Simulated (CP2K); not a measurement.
# C3H3 (propargyl radical) at UPBE/def2-SVPD

Aim: the energy change on altering one bond length of C3H3 (propargyl radical) at UPBE/def2-SVPD, from 2 runs. 

Program for the calculation: CP2K 2026.2.

1 further run of the same task is left out (set aside as unsound or not needed).

## 1. The structure to begin with

The species is C3H3 (6 atoms), meant as a doublet with charge 0. SMILES: `[CH]=C=C`. The coordinates come from a PBE0-D4/def2-TZVP relaxation.

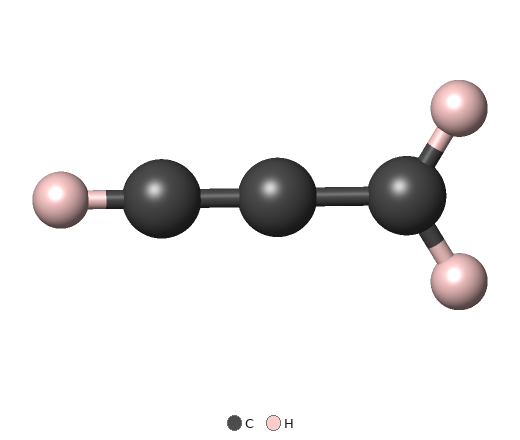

The structure, seen from a chosen angle (carbon dark grey, hydrogen pink).

## 2. The energy at UPBE/def2-SVPD

Contents of molecule.xyz:

```xyz
6

C     -1.297370    -0.372050    -0.660670
C     -0.243330    -0.069800    -0.124030
C      0.933680     0.267820     0.475340
H     -2.216040    -0.635710    -1.128070
H      1.865050     0.234380    -0.075790
H      0.958010     0.575350     1.513210
```

Contents of run.inp:

```
&GLOBAL
 PROJECT_NAME run
 RUN_TYPE ENERGY
 PRINT_LEVEL MEDIUM
&END GLOBAL
&FORCE_EVAL
 METHOD QS
 &DFT
  BASIS_SET_FILE_NAME ./def2_svpd.basis
  POTENTIAL_FILE_NAME POTENTIAL
  CHARGE 0
  MULTIPLICITY 2
  UNRESTRICTED_KOHN_SHAM T
  ! Quickstep
  &QS
   METHOD GAPW
   EPS_DEFAULT 1.0E-10
  &END QS
  &MGRID
   CUTOFF 280
   REL_CUTOFF 50
   NGRIDS 4
  &END MGRID
  &POISSON
   PERIODIC NONE
   POISSON_SOLVER MULTIPOLE
  &END POISSON
  ! self-consistent field
  &SCF
   SCF_GUESS ATOMIC
   EPS_SCF 1.0E-06
   MAX_SCF 50
   &OT ON
    MINIMIZER DIIS
    PRECONDITIONER FULL_ALL
   &END OT
   &OUTER_SCF
    EPS_SCF 1.0E-06
    MAX_SCF 5
   &END OUTER_SCF
  &END SCF
  ! exchange and correlation
  &XC
   &XC_FUNCTIONAL
    &GGA_X_PBE
    &END GGA_X_PBE
    &GGA_C_PBE
    &END GGA_C_PBE
   &END XC_FUNCTIONAL
  &END XC
  ! extra output
  &PRINT
   &MOMENTS
    PERIODIC F
    REFERENCE COM
    MAX_MOMENT 1
   &END MOMENTS
   &MO_CUBES
    NLUMO 1
    NHOMO -1
    WRITE_CUBE F
   &END MO_CUBES
   &LOWDIN ON
   &END LOWDIN
   &HIRSHFELD OFF
   &END HIRSHFELD
  &END PRINT
 &END DFT
 &SUBSYS
  &CELL
   ABC [angstrom] 12.7 9.8 11.2
   PERIODIC NONE
  &END CELL
  &TOPOLOGY
   COORD_FILE_NAME molecule.xyz
   COORD_FILE_FORMAT XYZ
   &CENTER_COORDINATES
   &END CENTER_COORDINATES
  &END TOPOLOGY
  &KIND C
   BASIS_SET def2-SVPD
   POTENTIAL ALL
   LEBEDEV_GRID 194
   RADIAL_GRID 100
  &END KIND
  &KIND H
   BASIS_SET def2-SVPD
   POTENTIAL ALL
   LEBEDEV_GRID 194
   RADIAL_GRID 100
  &END KIND
 &END SUBSYS
&END FORCE_EVAL
```

Started as:

```sh
$ OMP_NUM_THREADS=1 cp2k.psmp run.inp > run.out
```

The program printed:

```text
CP2K| version string:                                       CP2K version 2026.2
[...]
 GLOBAL| Method name                                                        CP2K
[...]
 GLOBAL| Run type                                                         ENERGY
[...]
 DFT| Spin unrestricted (spin-polarized) Kohn-Sham calculation               UKS
 DFT| Multiplicity                                                             2
[...]
 DFT| Charge                                                                   0
[...]
 FUNCTIONAL| GGA_X_PBE:
[...]
 FUNCTIONAL| GGA_C_PBE:
[...]
 QS| Method:                                                                GAPW
[...]
 QS| Density cutoff [a.u.]:                                                140.0
[...]
 QS| Relative density cutoff [a.u.]:                                        25.0
[...]
                             - Atoms:                                          6
[...]
                             - Spherical basis functions:                     84
[...]
 Number of electrons:                                                         11
[...]
     1 OT DIIS     0.15E+00    1.6     0.25980581      -105.8720018988 -1.06E+02
[...]
     4 OT DIIS     0.15E+00    1.7     0.00000062      -115.7624006962 -3.19E-10
  *** SCF run converged in     4 steps ***
[...]
  Overlap energy of the core charge distribution:               0.00005185494680
  Self energy of the core charge distribution:                -91.56966173376182
  Core Hamiltonian energy:                                    -20.53521723378122
  Hartree energy:                                              37.53122351941898
  Exchange-correlation energy:                                 -7.01170573539979
[...]
                     Mulliken Population Analysis
 #  Atom  Element  Kind  Atomic population (alpha,beta) Net charge  Spin moment
       1     C        1         3.714061     3.103585    -0.817646     0.610477
       2     C        1         2.197453     2.537692     1.264855    -0.340239
       3     C        1         3.392354     2.545065     0.062581     0.847290
       4     H        2         0.565162     0.591047    -0.156209    -0.025885
       5     H        2         0.565578     0.611376    -0.176953    -0.045798
       6     H        2         0.565392     0.611236    -0.176628    -0.045844
 # Total charge and spin       11.000000    10.000000    -0.000000     1.000000
[...]
  Dipole moment [Debye]
    X=  0.8100751E-01 Y=  0.2323937E-01 Z=  0.4215037E-01  Total=      0.0942281
[...]
 WARNING : did not converge in ot_eigensolver
 number of iterations          299  exceeded maximum
 current gradient / target gradient   5.4953645346987147E-005  /    1.0000000000000001E-005
[...]
 HOMO - LUMO gap [eV] :    3.184211
 ENERGY| Total FORCE_EVAL ( QS ) energy [hartree]           -115.762400696208317
[...]
```

Run time: 94 s. Hardware: 1 thread of Arm Neoverse V2, shared host; peak memory 0.88 GiB.

## 3. The distorted shape, same level

Contents of molecule.inp:

```
&GLOBAL
  PROJECT_NAME molecule
  RUN_TYPE ENERGY
  PRINT_LEVEL MEDIUM
&END

&FORCE_EVAL
  METHOD Quickstep
  &DFT
    BASIS_SET_FILE_NAME ./def2_svpd.basis
    POTENTIAL_FILE_NAME POTENTIAL
    MULTIPLICITY 2
    UKS T
    &QS
      METHOD GAPW
      EPS_DEFAULT 1.0E-10
    &END
    &MGRID
      CUTOFF 280
      REL_CUTOFF 50
      NGRIDS 4
    &END
    &POISSON
      PERIODIC NONE
      POISSON_SOLVER MULTIPOLE
    &END
    &SCF
      SCF_GUESS ATOMIC
      EPS_SCF 1.0E-06
      MAX_SCF 40
      &OT
        MINIMIZER DIIS
        PRECONDITIONER FULL_ALL
      &END
      &OUTER_SCF
        EPS_SCF 1.0E-06
        MAX_SCF 10
      &END
    &END
    &XC
      &XC_FUNCTIONAL
        &GGA_X_PBE
        &END
        &GGA_C_PBE
        &END
      &END
    &END
    ! extra output
    &PRINT
      &MOMENTS
        PERIODIC F
        REFERENCE COM
        MAX_MOMENT 1
      &END
      &MO_CUBES
        NLUMO 3
        NHOMO -1
        WRITE_CUBE F
      &END
      &LOWDIN ON
      &END
      &HIRSHFELD OFF
      &END
      &MO_MOLDEN ON
        NDIGITS 8
        NLUMO 3
      &END
    &END
  &END
  &SUBSYS
    &CELL
      ABC 13.1 9.8 11.2
      PERIODIC NONE
    &END
    &COORD
      C     -1.763054    -0.355330    -0.385105
      C     -0.709014    -0.053080     0.151535
      C      0.467996     0.284540     0.750905
      H     -2.681724    -0.618990    -0.852505
      H      1.865050     0.234380    -0.075790
      H      0.492326     0.592070     1.788775
    &END
    &TOPOLOGY
      &CENTER_COORDINATES
      &END
    &END
    &KIND C
      BASIS_SET def2-SVPD
      POTENTIAL ALL
      LEBEDEV_GRID 194
      RADIAL_GRID 100
    &END
    &KIND H
      BASIS_SET def2-SVPD
      POTENTIAL ALL
      LEBEDEV_GRID 194
      RADIAL_GRID 100
    &END
  &END
&END
```

Started as:

```sh
$ OMP_NUM_THREADS=1 cp2k.psmp -i molecule.inp > molecule.out 2>&1
```

The program printed, shortened:

```text
CP2K| version string:                                       CP2K version 2026.2
[...]
 GLOBAL| Method name                                                        CP2K
[...]
 GLOBAL| Run type                                                         ENERGY
[...]
 DFT| Spin unrestricted (spin-polarized) Kohn-Sham calculation               UKS
 DFT| Multiplicity                                                             2
[...]
 DFT| Charge                                                                   0
[...]
 FUNCTIONAL| GGA_X_PBE:
[...]
 FUNCTIONAL| GGA_C_PBE:
[...]
 QS| Method:                                                                GAPW
[...]
 QS| Density cutoff [a.u.]:                                                140.0
[...]
 QS| Relative density cutoff [a.u.]:                                        25.0
[...]
                             - Atoms:                                          6
[...]
                             - Spherical basis functions:                     84
[...]
 Number of electrons:                                                         11
[...]
     1 OT DIIS     0.15E+00    1.6     0.26500970      -105.2501935695 -1.05E+02
[...]
     6 OT DIIS     0.15E+00    1.8     0.00000043      -115.6921316312 -6.76E-10
  *** SCF run converged in     6 steps ***
[...]
  Overlap energy of the core charge distribution:               0.00005079654356
  Self energy of the core charge distribution:                -91.56966173376182
  Core Hamiltonian energy:                                    -20.83359665129004
  Hartree energy:                                              37.79656722515278
  Exchange-correlation energy:                                 -6.88712123604822
[...]
 WARNING : did not converge in ot_eigensolver
 number of iterations          299  exceeded maximum
 current gradient / target gradient   1.9655201892362545E-004  /    1.0000000000000001E-005
[...]
 WARNING : did not converge in ot_eigensolver
 number of iterations          299  exceeded maximum
 current gradient / target gradient   2.1316505469050754E-004  /    1.0000000000000001E-005
[...]
  Dipole moment [Debye]
    X= -0.2942954E+00 Y= -0.2845803E-01 Z=  0.4366661E-01  Total=      0.2988753
[...]
 HOMO - LUMO gap [eV] :    3.174585
 ENERGY| Total FORCE_EVAL ( QS ) energy [hartree]           -115.692131631166291
[...]
```

Run time: 87 s. Hardware: 1 thread of Arm Neoverse V2, shared host; peak memory 0.92 GiB.

## 4. Results

At UPBE/def2-SVPD:

```
                                                         quantity          value
                                        first shape: total energy  -115.76240 Eh
                                       first shape: dipole moment         0.09 D
                  first shape: HOMO energy (highest over α and β)       -5.10 eV
                   first shape: LUMO energy (lowest over α and β)       -3.56 eV
                                                first shape: ⟨S²⟩          0.762
                                    distorted shape: total energy  -115.69213 Eh
                                   distorted shape: dipole moment         0.30 D
              distorted shape: HOMO energy (highest over α and β)       -5.17 eV
               distorted shape: LUMO energy (lowest over α and β)       -3.58 eV
                                            distorted shape: ⟨S²⟩          0.767
energy change with the C3–H5 bond stretched from 1.083 to 1.624 Å       1.912 eV
```

**Reading.** With the C3–H5 bond stretched from 1.083 to 1.624 Å the energy rises by 1.91 eV (44 kcal/mol). The first shape isn't relaxed at this level, so the change isn't measured from a minimum.
